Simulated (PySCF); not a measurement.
# C₄H₇FGeN₂: a tour of settings

Which settings matter for C₄H₇FGeN₂ (`Cc1c[n]([GeH3])nc1F`)?

Computed with PySCF 2.14.0, with density-fitted response routines of our own, on a single molecule in the gas phase. Atoms count from 0, in the outputs and in this text.

## 1. The starting structure

15 atoms, charge 0, multiplicity 1; geometry from: GFN2-xTB.

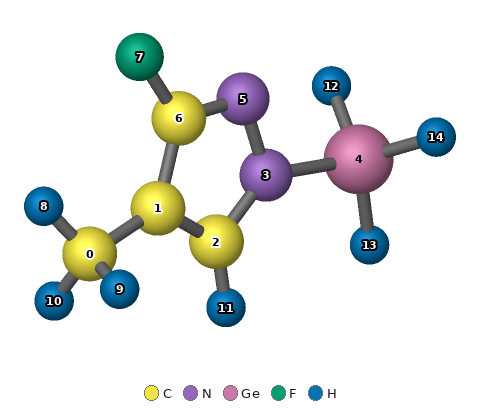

The starting geometry (carbon yellow, nitrogen purple, germanium pink, fluorine teal, hydrogen blue), atoms numbered; sticks join atoms by distance.

## 2. NMR shieldings: PBE0/pcSseg-1

Job settings and geometry (Å):

```
{"job": {"kind": "nmr", "xc": "PBE0", "basis": "pcSseg-1"}, "charge": 0, "multiplicity": 1}
C     -2.540862     0.250876     0.593426
C     -1.149688    -0.010019     0.131720
C      0.045671     0.470589     0.618213
N      1.048840    -0.040145    -0.126470
Ge     2.881616     0.085620    -0.237931
N      0.564886    -0.838726    -1.092154
C     -0.739160    -0.822347    -0.940809
F     -1.539074    -1.526561    -1.738872
H     -3.214458    -0.493757     0.176609
H     -2.872872     1.236232     0.266329
H     -2.596734     0.216573     1.679652
H      0.251126     1.131868     1.437878
H      3.363619    -1.318556    -0.291143
H      3.313901     0.824258     0.988977
H      3.178776     0.842086    -1.487338
```

Level: GIAO PBE0/pcSseg-1 NMR shielding, non-relativistic, gas phase.

Command:

```sh
$ OMP_NUM_THREADS=1 python probes_run.py task.json out
```

One launch serves the whole session: the jobs run in the order shown.

Log:

```text
coarse grid: 60984 points
cycle   1  E = -2441.9505061640  dE =  7.759e-01  |g| = 9.737e-01  |ddm| = 3.864e+00
cycle   2  E = -2441.9175780579  dE =  3.293e-02  |g| = 1.034e+00  |ddm| = 1.174e+00
cycle   3  E = -2442.0359905407  dE = -1.184e-01  |g| = 1.295e-01  |ddm| = 6.976e-01
cycle   4  E = -2442.0380463082  dE = -2.056e-03  |g| = 7.325e-02  |ddm| = 1.333e-01
cycle   5  E = -2442.0389713144  dE = -9.250e-04  |g| = 1.395e-02  |ddm| = 6.300e-02
cycle   6  E = -2442.0390089698  dE = -3.766e-05  |g| = 4.996e-03  |ddm| = 1.442e-02
cycle   7  E = -2442.0390135120  dE = -4.542e-06  |g| = 1.080e-03  |ddm| = 4.637e-03
final grid: 129064 points
cycle   8  E = -2442.0390078013  dE =  5.773e-07  |g| = 1.960e-03  |ddm| = 3.355e-03
cycle   9  E = -2442.0390053475  dE =  2.454e-06  |g| = 3.813e-03  |ddm| = 5.234e-03
cycle  10  E = -2442.0390086823  dE = -3.335e-06  |g| = 2.424e-04  |ddm| = 3.426e-03
cycle  11  E = -2442.0390086937  dE = -1.144e-08  |g| = 3.228e-05  |ddm| = 2.078e-04
cycle  12  E = -2442.0390086939  dE = -2.110e-10  |g| = 1.124e-05  |ddm| = 3.313e-05
converged SCF energy = -2442.0390086939

GIAO shielding tensors (ppm)
atom      isotropic    diamagn.    paramagn.     s11        s22        s33       span
  0 C      178.971     242.373     -63.402    166.398    179.679    190.835     24.437
  1 C       80.284     268.949    -188.664     21.560     62.379    156.914    135.354
  2 C       48.431     251.024    -202.593    -26.300     46.727    124.866    151.166
  3 N       68.999     334.144    -265.144    -31.507     75.188    163.317    194.824
  4 Ge    1473.377    2755.670   -1282.292   1382.277   1424.390   1613.466    231.189
  5 N      -49.526     329.049    -378.575   -251.845    -51.953    155.218    407.063
  6 C       11.617     251.261    -239.644    -63.567     42.682     55.737    119.304
  7 F      316.625     472.688    -156.063    213.347    328.663    407.867    194.520
  8 H       29.448      27.584       1.865     23.962     29.082     35.301     11.339
  9 H       29.560      27.310       2.250     24.697     27.065     36.917     12.220
 10 H       29.545      27.838       1.708     24.034     28.248     36.353     12.319
 11 H       24.518      34.111      -9.593     20.953     24.442     28.159      7.206
 12 H       26.657      28.590      -1.933     19.491     22.600     37.881     18.390
 13 H       26.869      28.870      -2.001     19.621     23.105     37.881     18.260
 14 H       26.720      28.592      -1.872     19.934     22.263     37.962     18.028
```

Wall time 34 s (1 thread of Intel Xeon Platinum 8488C, shared host); peak memory 0.83 GiB.

Shifts follow as δ = σ(reference) − σ, with reference shieldings (ppm) from runs at the same level and on the same kind of geometry: 1H TMS 31.72, 13C TMS 186.9, 19F CFCl3 170.9, 15N NH3 267.7, 73Ge GeMe4 1331. The references are single molecules in the gas phase, so shifts against H2O, NH3, PH3, H3PO4 or CFCl3 are not on the usual liquid scales and can be off by tens of ppm. Atoms listed in one row are averaged.

| atoms | environment | σ (ppm) | δ (ppm) |
| --- | --- | --- | --- |
| C6 | aromatic carbon bearing fluorine | 11.6 | 175.3 |
| C2 | aromatic CH next to a ring nitrogen | 48.4 | 138.5 |
| C1 | substituted aromatic carbon | 80.3 | 106.6 |
| C0 | methyl carbon on an aromatic ring | 179.0 | 8.0 |
| H11 | hydrogen on an aromatic CH next to a ring nitrogen | 24.52 | 7.20 |
| H12, H13, H14 | hydrogen on a germanium bonded to N | 26.75 | 4.97 |
| H8, H9, H10 | hydrogen on a methyl carbon on an aromatic ring | 29.52 | 2.20 |
| N5 | pyridine-type nitrogen of an azole | -49.5 | 317.3 |
| N3 | pyrrole-type ring nitrogen | 69.0 | 198.7 |
| Ge4 | germanium bonded to N, 3 H | 1473 | -142 |
| F7 | aryl fluorine | 316.6 | -145.7 |

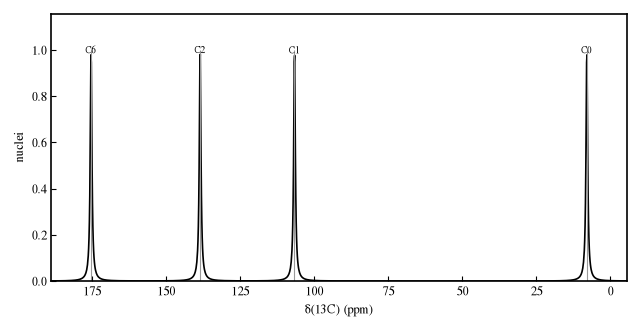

13C lines at the computed shifts, without couplings. Lines are broadened to a width of 0.67 ppm (Lorentzian).

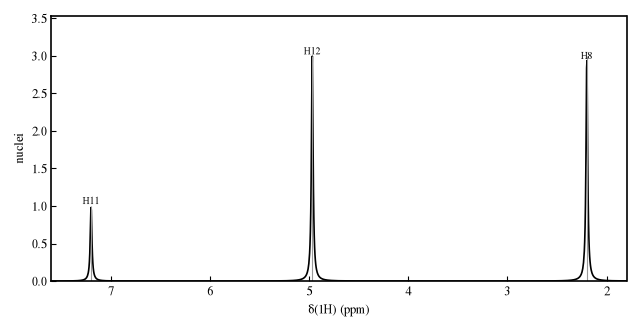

1H lines at the computed shifts, without couplings. Lines are broadened to a width of 0.02 ppm (Lorentzian).

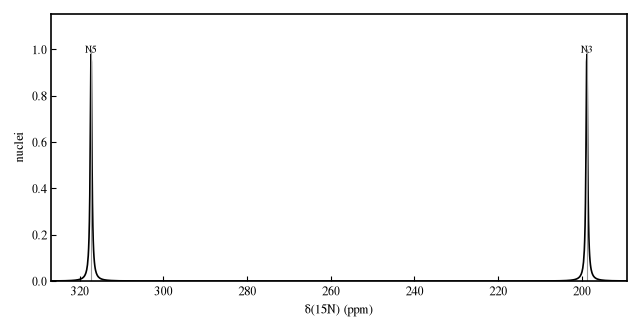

15N lines at the computed shifts, without couplings. Lines are broadened to a width of 0.47 ppm (Lorentzian).

The run also stored atomic charges by several schemes (e):

| atoms | Mulliken | IAO | Hirshfeld | ESP fit |
| --- | --- | --- | --- | --- |
| C0 | -0.10 | -0.43 | -0.12 | -0.51 |
| C1 | -0.63 | -0.11 | -0.05 | 0.03 |
| C2 | 0.34 | -0.10 | -0.03 | -0.31 |
| N3 | -0.64 | -0.21 | -0.07 | 0.10 |
| Ge4 | 0.54 | 0.66 | 0.39 | 0.34 |
| N5 | -0.28 | -0.29 | -0.18 | -0.52 |
| C6 | 0.59 | 0.36 | 0.10 | 0.47 |
| F7 | -0.26 | -0.26 | -0.08 | -0.19 |

IAO charges:

C0 -0.43; C1 -0.11; C2 -0.10; N3 -0.21; Ge4 0.66; N5 -0.29; C6 0.36; F7 -0.26; H8 0.16; H9 0.15; H10 0.15; H11 0.16; H12 -0.07; H13 -0.10; H14 -0.08

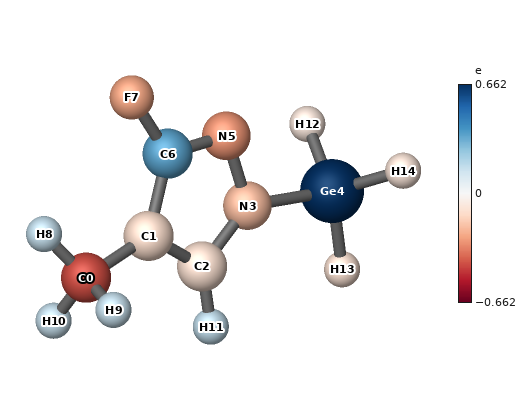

IAO charges, as colours on the atoms.

Mayer bond orders: C0–C1 1.04, C1–C2 1.43, C2–N3 1.12, N3–Ge4 0.64, N3–N5 1.12, N5–C6 1.55, C6–F7 0.99, C6–C1 1.33.

Ring of atoms C1, C2, N3, N5, C6: NICS(0) -13.8, NICS(1) -11.1, NICS(1)zz -26.9 ppm (means of both faces).

## 3. Ultraviolet spectrum: PBE0/def2-SVPD

Same as in step 2 but for these lines:

```diff
@@ -1,2 +1,2 @@
-{"job": {"kind": "nmr", "xc": "PBE0", "basis": "pcSseg-1"}, "charge": 0, "multiplicity": 1}
+{"job": {"kind": "uv", "xc": "PBE0", "basis": "def2-SVPD", "nstates": 6, "ntriplets": 2}, "charge": 0, "multiplicity": 1}
 C     -2.540862     0.250876     0.593426
```

Level: TDDFT PBE0/def2-SVPD, vertical, gas phase, core orbitals frozen in the response.

Log:

```text
coarse grid: 60984 points
cycle   1  E = -2441.7291475386  dE =  7.827e-01  |g| = 5.988e-01  |ddm| = 6.698e+00
cycle   2  E = -2441.7054926850  dE =  2.365e-02  |g| = 7.232e-01  |ddm| = 2.005e+00
cycle   3  E = -2441.7889188199  dE = -8.343e-02  |g| = 8.810e-02  |ddm| = 1.030e+00
cycle   4  E = -2441.7900093219  dE = -1.091e-03  |g| = 4.679e-02  |ddm| = 1.890e-01
cycle   5  E = -2441.7904184145  dE = -4.091e-04  |g| = 1.231e-02  |ddm| = 8.729e-02
cycle   6  E = -2441.7904494517  dE = -3.104e-05  |g| = 4.434e-03  |ddm| = 2.778e-02
cycle   7  E = -2441.7904530498  dE = -3.598e-06  |g| = 1.082e-03  |ddm| = 8.815e-03
final grid: 129064 points
cycle   8  E = -2441.7904495361  dE =  6.179e-07  |g| = 2.006e-03  |ddm| = 1.265e-02
cycle   9  E = -2441.7904468012  dE =  2.735e-06  |g| = 3.939e-03  |ddm| = 1.171e-02
cycle  10  E = -2441.7904504888  dE = -3.688e-06  |g| = 2.621e-04  |ddm| = 7.822e-03
cycle  11  E = -2441.7904505033  dE = -1.449e-08  |g| = 2.882e-05  |ddm| = 3.868e-04
cycle  12  E = -2441.7904505035  dE = -1.878e-10  |g| = 1.034e-05  |ddm| = 5.418e-05
converged SCF energy = -2441.7904505035

Static polarisability (au): isotropic 88.379, principal 64.080 86.093 114.964

Singlet excitations
state   eV       nm        f      main configurations
  1   6.0372    205.4   0.00258   H->L 0.93
  2   6.2366    198.8   0.16074   H->L+1 0.82
  3   6.2632    198.0   0.00538   H-1->L 0.90
  4   6.4139    193.3   0.01197   H->L+2 0.90
  5   6.6399    186.7   0.00319   H-1->L+2 0.81, H-1->L+1 0.12
  6   6.7764    183.0   0.05513   H-1->L+1 0.59, H->L+3 0.12, H-1->L+2 0.09

Triplet excitations (Tamm-Dancoff, eV): 4.5896 4.9340
```

It took 47 s on 1 thread of Intel Xeon Platinum 8488C, shared host; peak memory 1 GiB.

The orbitals next to the gap, with their largest atomic shares:

| orbital | eV | atoms |
| --- | --- | --- |
| HOMO−3 | -10.17 | Ge4 37 %, H14 25 %, H12 17 % |
| HOMO−2 | -8.46 | N5 60 %, C6 11 %, N3 10 % |
| HOMO−1 | -7.30 | N5 31 %, C2 21 %, N3 16 % |
| HOMO | -7.01 | C1 30 %, N3 19 %, C6 12 % |
| LUMO | 0.07 | Ge4 43 %, H13 12 %, H14 10 % |
| LUMO+1 | 0.16 | C2 21 %, N3 15 %, N5 15 % |
| LUMO+2 | 0.31 | Ge4 52 %, H12 12 %, H13 10 % |

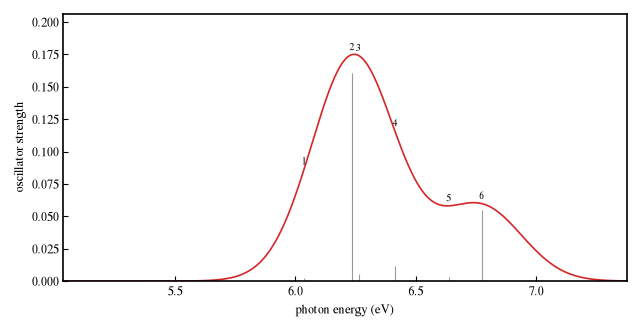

Absorption spectrum from the 6 singlet states computed; above the last one it falls off for lack of states. Lines are broadened to a width of 0.40 eV (Gaussian).

Further results of this job:

| property | computed |
| --- | --- |
| dipole moment (D) | 3.51 |
| polarisability (Å³) | 13.10 |
| HOMO–LUMO gap (eV) | 7.08 |
| −ε(HOMO) (eV) | 7.01 |

(Part 1 of 2 ends here.)
